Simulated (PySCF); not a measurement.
# Run report: C$_{3}$H$_{6}$FNSi, geometry relaxation

System: C$_{3}$H$_{6}$FNSi, SMILES N[SiH2]C#CCF.
Method: PBE0-D3(BJ)/def2-SVP geometry optimisation, gas phase (PySCF 2.14.0).

It belongs to a series of runs on one base structure; here: H on C replaced by CH2F.

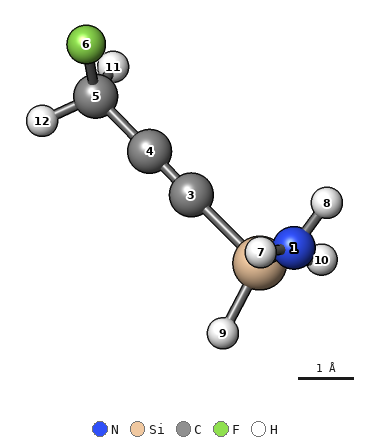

Figure 1. The structure as given in the input (ball-and-stick view, seen at a tilt; atoms are numbered from 1 in the order of the input). Bond lengths as drawn: C–C 1.16 to 1.48 Å, C–F 1.39 Å, C–H 1.08 to 1.10 Å, C–Si 1.88 Å, H–N 1.01 to 1.04 Å, H–Si 1.45 to 1.46 Å and N–Si 1.73 Å.

Input:
```
{"job": {"xc": "PBE0", "basis": "def2-SVP", "d3": "d3bj", "grid": 1, "shake": 0.01, "kind": "geom"}, "charge": 0, "multiplicity": 1}
N      2.719380     0.129720     0.444320
Si     1.559030    -0.917590    -0.294770
C     -0.225540    -0.347300    -0.183520
C     -1.306750     0.051500    -0.087140
C     -2.697490     0.545760     0.034860
F     -2.724090     1.760640     0.718490
H      2.712170     0.247100     1.443320
H      2.882070     1.059670     0.012610
H      1.669890    -2.172180     0.453390
H      1.912290    -0.972260    -1.701250
H     -3.149890     0.731020    -0.932040
H     -3.311380    -0.144350     0.626840
```

The first line tells a small driver script what to run in PySCF; the rest is the geometry in Å.

Machine: 1 CPU thread, shared host.

Command:
```bash
OMP_NUM_THREADS=1 python <driver script> task.json out
```

Log:
```
step   0  E = -561.24573891  max force = 0.157056
step   1  E = -561.25744520  max force = 0.019805
step   2  E = -561.25781179  max force = 0.004079
step   3  E = -561.25795686  max force = 0.004017
step   4  E = -561.25800445  max force = 0.003803
step   5  E = -561.25802489  max force = 0.000853
step   6  E = -561.25802748  max force = 0.000542
step   7  E = -561.25802719  max force = 0.001739
step   8  E = -561.25802788  max force = 0.001570
step   9  E = -561.25803023  max force = 0.000403
optimisation converged
```

Trajectory as extended XYZ (Å, eV, eV/Å), 10 frames, from step=0 to step=9:
```
12
Properties=species:S:1:pos:R:3:forces:R:3 step=0 energy=-15272.27445
N     2.7194    0.1297    0.4443    0.1616   1.0878  -0.7973
Si    1.5590   -0.9176   -0.2948   -0.4775   0.7869   0.7574
C    -0.2255   -0.3473   -0.1835    7.7164  -2.7973  -0.6789
C    -1.3068    0.0515   -0.0871   -8.0762   2.8040   0.5956
C    -2.6975    0.5458    0.0349    1.0230   0.7374   1.0733
F    -2.7241    1.7606    0.7185    0.0967  -0.4132  -0.2493
H     2.7122    0.2471    1.4433   -0.0396  -0.0621   0.4624
H     2.8821    1.0597    0.0126   -0.1504  -0.8809   0.3195
H     1.6699   -2.1722    0.4534   -0.0762  -0.5459   0.0327
H     1.9123   -0.9723   -1.7012    0.0977  -0.2233  -0.7376
H    -3.1499    0.7310   -0.9320   -0.2113  -0.1703  -0.6460
H    -3.3114   -0.1444    0.6268   -0.0642  -0.3229  -0.1318
12
Properties=species:S:1:pos:R:3:forces:R:3 step=1 energy=-15272.59300
N     2.6550    0.1882    0.4294    0.0124   0.0413   0.0082
Si    1.5813   -0.9490   -0.3086   -0.1056   0.1022   0.0212
C    -0.1922   -0.4336   -0.2005   -0.8514   0.2957   0.0361
C    -1.3321    0.0109   -0.0870    1.0184  -0.3338  -0.0337
C    -2.6508    0.5946    0.0943   -0.1646   0.0698  -0.1025
F    -2.5802    1.7870    0.7673   -0.0185   0.0379   0.0295
H     2.6158    0.2995    1.4390   -0.0029  -0.0316  -0.0580
H     2.7222    1.1031   -0.0089    0.0331  -0.0445   0.0256
H     1.7115   -2.2596    0.3849    0.0338  -0.0217  -0.0063
H     1.9307   -1.0506   -1.7538    0.0063  -0.0335   0.0129
H    -3.1251    0.7755   -0.8912    0.0365  -0.0662   0.1211
H    -3.2963   -0.0934    0.6695    0.0024  -0.0156  -0.0539
12
Properties=species:S:1:pos:R:3:forces:R:3 step=2 energy=-15272.60297
N     2.6760    0.1780    0.4231   -0.0186   0.0026  -0.0220
Si    1.5735   -0.9361   -0.3073   -0.0327   0.0352   0.0233
C    -0.1945   -0.4080   -0.1915   -0.1839   0.0633  -0.0128
C    -1.3284    0.0312   -0.0764    0.2098  -0.0078   0.0433
C    -2.6621    0.5936    0.0952   -0.0196   0.0135  -0.0081
F    -2.6254    1.7885    0.7687    0.0002  -0.0329  -0.0134
H     2.6478    0.2839    1.4323    0.0025  -0.0150   0.0007
H     2.7686    1.0908   -0.0120    0.0274  -0.0031   0.0039
H     1.6986   -2.2492    0.3847    0.0092  -0.0092  -0.0072
H     1.9156   -1.0489   -1.7529   -0.0033  -0.0186  -0.0039
H    -3.1320    0.7585   -0.8910    0.0067  -0.0132   0.0101
H    -3.2977   -0.1097    0.6616    0.0023  -0.0148  -0.0138
12
Properties=species:S:1:pos:R:3:forces:R:3 step=3 energy=-15272.60692
N     2.7027    0.1631    0.4124   -0.0358   0.0013  -0.0178
Si    1.5637   -0.9208   -0.3063    0.0272  -0.0128   0.0094
C    -0.1950   -0.3699   -0.1768    0.2057  -0.0604  -0.0326
C    -1.3260    0.0639   -0.0580   -0.2066   0.1063   0.0519
C    -2.6761    0.5915    0.0985    0.0275  -0.0166   0.0232
F    -2.6818    1.7859    0.7717   -0.0062  -0.0156  -0.0045
H     2.6920    0.2625    1.4224    0.0086  -0.0033   0.0088
H     2.8292    1.0726   -0.0204    0.0130  -0.0019  -0.0009
H     1.6756   -2.2374    0.3831   -0.0081   0.0002  -0.0040
H     1.8900   -1.0462   -1.7546   -0.0087  -0.0034  -0.0071
H    -3.1374    0.7397   -0.8928   -0.0117   0.0109  -0.0301
H    -3.2967   -0.1323    0.6553   -0.0049  -0.0047   0.0036
12
Properties=species:S:1:pos:R:3:forces:R:3 step=4 energy=-15272.60822
N     2.7196    0.1525    0.4032   -0.0313  -0.0001  -0.0031
Si    1.5592   -0.9131   -0.3070    0.0342  -0.0234  -0.0019
C    -0.1927   -0.3444   -0.1667    0.1757  -0.0409  -0.0199
C    -1.3247    0.0867   -0.0442   -0.1956   0.0730   0.0315
C    -2.6847    0.5910    0.1034    0.0253  -0.0178   0.0137
F    -2.7194    1.7836    0.7777   -0.0007  -0.0064   0.0017
H     2.7223    0.2485    1.4135    0.0095  -0.0005   0.0034
H     2.8667    1.0586   -0.0296    0.0050  -0.0001  -0.0052
H     1.6585   -2.2319    0.3803   -0.0089   0.0032  -0.0008
H     1.8719   -1.0446   -1.7580   -0.0067   0.0028  -0.0044
H    -3.1406    0.7313   -0.8920   -0.0051   0.0114  -0.0190
H    -3.2962   -0.1458    0.6537   -0.0014  -0.0011   0.0040
12
Properties=species:S:1:pos:R:3:forces:R:3 step=5 energy=-15272.60877
N     2.7310    0.1441    0.3932   -0.0146   0.0021   0.0061
Si    1.5561   -0.9089   -0.3098    0.0149  -0.0148  -0.0068
C    -0.1902   -0.3249   -0.1593    0.0368   0.0080  -0.0011
C    -1.3242    0.1037   -0.0323   -0.0439  -0.0042   0.0015
C    -2.6902    0.5912    0.1108    0.0060  -0.0050   0.0005
F    -2.7443    1.7807    0.7887   -0.0003   0.0019   0.0073
H     2.7464    0.2382    1.4037    0.0067  -0.0003  -0.0028
H     2.8923    1.0469   -0.0412    0.0002  -0.0020  -0.0051
H     1.6439   -2.2293    0.3760   -0.0032   0.0027   0.0010
H     1.8566   -1.0430   -1.7633   -0.0024   0.0036  -0.0015
H    -3.1424    0.7293   -0.8873    0.0004   0.0075   0.0001
H    -3.2951   -0.1554    0.6553   -0.0006   0.0006   0.0008
12
Properties=species:S:1:pos:R:3:forces:R:3 step=6 energy=-15272.60884
N     2.7334    0.1415    0.3872   -0.0047   0.0025   0.0050
Si    1.5550   -0.9088   -0.3130    0.0015  -0.0044  -0.0044
C    -0.1896   -0.3200   -0.1578   -0.0210   0.0220   0.0044
C    -1.3245    0.1072   -0.0280    0.0194  -0.0279  -0.0077
C    -2.6912    0.5918    0.1167   -0.0021   0.0026  -0.0016
F    -2.7478    1.7787    0.7989    0.0012   0.0026   0.0078
H     2.7548    0.2356    1.3974    0.0035  -0.0009  -0.0042
H     2.8980    1.0428   -0.0491    0.0000  -0.0025  -0.0031
H     1.6394   -2.2296    0.3723    0.0004   0.0013   0.0006
H     1.8509   -1.0422   -1.7675   -0.0009   0.0015  -0.0009
H    -3.1434    0.7330   -0.8812    0.0026   0.0041   0.0059
H    -3.2950   -0.1577    0.6586    0.0001  -0.0009  -0.0018
12
Properties=species:S:1:pos:R:3:forces:R:3 step=7 energy=-15272.60884
N     2.7366    0.1371    0.3720    0.0116   0.0014  -0.0020
Si    1.5519   -0.9092   -0.3220   -0.0181   0.0131   0.0014
C    -0.1899   -0.3132   -0.1565   -0.0819   0.0276   0.0094
C    -1.3257    0.1108   -0.0197    0.0894  -0.0456  -0.0167
C    -2.6921    0.5935    0.1323   -0.0110   0.0140  -0.0005
F    -2.7477    1.7738    0.8263    0.0023  -0.0007   0.0055
H     2.7704    0.2314    1.3817   -0.0029  -0.0019  -0.0033
H     2.9062    1.0354   -0.0683    0.0004  -0.0015   0.0010
H     1.6325   -2.2307    0.3621    0.0058  -0.0012  -0.0008
H     1.8388   -1.0405   -1.7784    0.0007  -0.0031  -0.0006
H    -3.1461    0.7450   -0.8634    0.0036   0.0004   0.0111
H    -3.2949   -0.1609    0.6683   -0.0001  -0.0025  -0.0046
12
Properties=species:S:1:pos:R:3:forces:R:3 step=8 energy=-15272.60885
N     2.7367    0.1356    0.3624    0.0154   0.0005  -0.0071
Si    1.5498   -0.9102   -0.3284   -0.0205   0.0169   0.0037
C    -0.1911   -0.3133   -0.1575   -0.0730   0.0160   0.0073
C    -1.3269    0.1092   -0.0162    0.0808  -0.0320  -0.0132
C    -2.6913    0.5950    0.1428   -0.0102   0.0133   0.0020
F    -2.7410    1.7714    0.8442    0.0024  -0.0026   0.0038
H     2.7757    0.2301    1.3718   -0.0054  -0.0022  -0.0012
H     2.9068    1.0330   -0.0795    0.0010  -0.0004   0.0027
H     1.6316   -2.2320    0.3548    0.0064  -0.0019  -0.0016
H     1.8327   -1.0399   -1.7858    0.0003  -0.0047  -0.0010
H    -3.1480    0.7541   -0.8505    0.0031   0.0001   0.0091
H    -3.2950   -0.1606    0.6762   -0.0002  -0.0029  -0.0046
12
Properties=species:S:1:pos:R:3:forces:R:3 step=9 energy=-15272.60892
N     2.7360    0.1359    0.3612    0.0103  -0.0017  -0.0079
Si    1.5493   -0.9103   -0.3295   -0.0127   0.0120   0.0024
C    -0.1921   -0.3153   -0.1583   -0.0177  -0.0023   0.0014
C    -1.3272    0.1074   -0.0165    0.0207  -0.0058  -0.0038
C    -2.6907    0.5956    0.1444   -0.0041   0.0059   0.0037
F    -2.7371    1.7717    0.8465    0.0016  -0.0036   0.0030
H     2.7746    0.2300    1.3706   -0.0044  -0.0013  -0.0007
H     2.9056    1.0336   -0.0803    0.0005   0.0000   0.0024
H     1.6329   -2.2323    0.3534    0.0050  -0.0008  -0.0013
H     1.8320   -1.0400   -1.7869    0.0000  -0.0037  -0.0012
H    -3.1483    0.7557   -0.8480    0.0014   0.0033   0.0041
H    -3.2950   -0.1594    0.6779   -0.0005  -0.0019  -0.0021
```

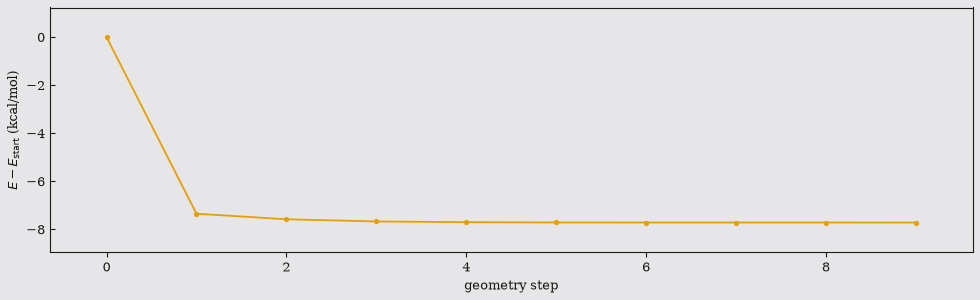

Figure 2. Progress of the relaxation, step by step (steps are counted from 0).

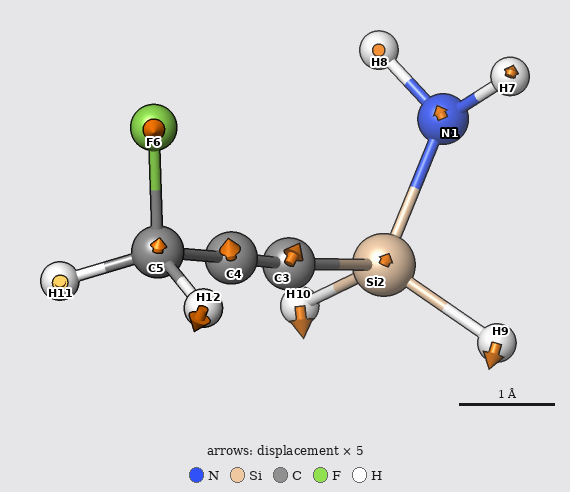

Figure 3. The starting structure with the displacements as orange arrows, magnified 5 times (ball-and-stick view, seen at a tilt). The two geometries are laid on each other by the best rigid fit. H10 moves most after the best rigid fit: 0.072 Å. By element the largest moves are H 0.072 Å, F 0.059 Å, C 0.056 Å, N 0.033 Å, Si 0.029 Å. Among the contacts that change: C3–C4 1.156 → 1.219 Å, Si2–H10 1.451 → 1.490 Å, Si2–C3 1.877 → 1.848 Å, Si2–H9 1.465 → 1.490 Å. Among the angles that change: H9–Si2–H10 116.4° → 111.1°, N1–Si2–H9 104.5° → 108.4°, H11–C5–H12 110.8° → 107.8°. The energy falls by 7.71 kcal/mol in 9 geometry steps. Largest force component: 8.1 eV/Å at the start, 0.021 eV/Å at the end. (Atoms are counted from 1 in the order of the input.)

Key numbers:

```json
{"quantity": "outcome", "value": "converged"}
{"quantity": "total energy", "value": "−561.258030 hartree"}
{"quantity": "dipole moment", "value": "0.17 D"}
{"quantity": "point group", "value": "C1"}
{"quantity": "wall time", "value": "50 s"}
{"quantity": "peak memory", "value": "0.47 GiB"}
```

Hardware: one thread of Arm Neoverse V1. The machine was shared with other jobs.
